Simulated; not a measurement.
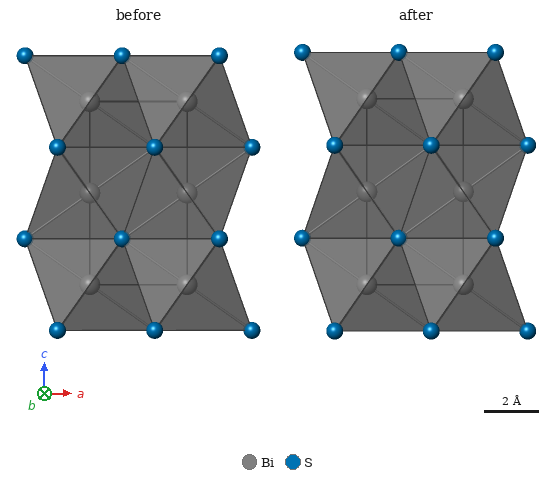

The structure of solid BiS (built on the NiAs type) before (left) and after (right) a relaxation, at one scale.

A polyhedral model of the cell of the calculation, seen along the b axis.

Case: volume × 0.980.

Theory: DFT PBE, scalar-relativistic, plane waves, PAW. (plane-wave cutoff 420 eV; k-point mesh 10 × 10 × 6; occupations gaussian; smearing width 0.05 eV; no spin polarisation; cell relaxed at fixed volume; force threshold 0.01 eV/Å; at most 40 steps)

Question: Summarise the run.

Answer: No atom moves by more than 0.005 Å relative to the cell. The drawn cell changes at constant volume: a = b 4.225 → 4.194 Å (−0.7 %), c 6.891 → 6.992 Å (+1.5 %). The space group stays P6_3/mmc (No. 194). The energy falls by 1.6 meV per cell of the calculation in 2 accepted moves (3 points after the start). All forces vanish by symmetry, so only the cell relaxes. Pressure: 1.23 GPa at the start and 1.01 GPa at the end. The SCF was repeated once at an unchanged geometry on a basis and grid sized afresh for the cell, which shifted the energy by less than 0.05 meV per cell of the calculation at most.

Run time: the PBE fixed-volume relaxation behind this (4 atoms in its input) took 15 s (wall time) on 2 threads of Arm Neoverse V2, with a peak memory of 0.44 GiB. Command: `dft run input.yaml --threads 2 --pin off --max-ram 2662MiB --backend cpu --events-out ev --progress --plain --runs-dir out`. The host was shared, so the time is rough. The program was a development build.
